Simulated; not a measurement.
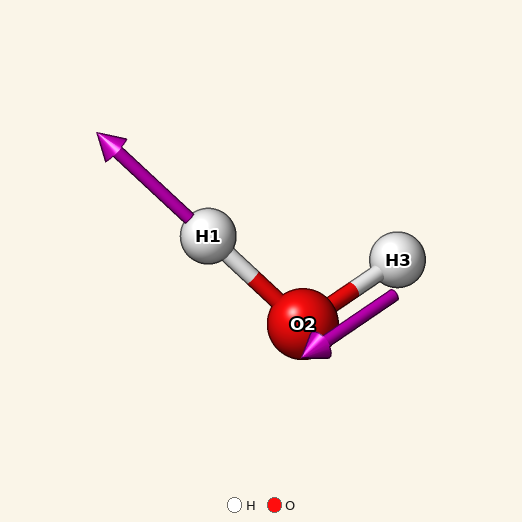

The arrows show one normal mode. Harmonic vibrations computed with RKS PBE0-D4/def2-TZVP at a stationary point of the same level.

Describe the motion.

Mostly out-of-phase stretching of 2 O–H bonds.

Estimate its harmonic wavenumber.

3959 cm⁻¹; it is mode 3 of 3 counted from the lowest.

Cost: the PBE0-D4/def2-TZVP vibrational analysis behind this (3 atoms in its input) took 2.5 s of wall time on 5 threads of AMD EPYC 7R13. The host was shared, so the time is rough. The program was a development build.
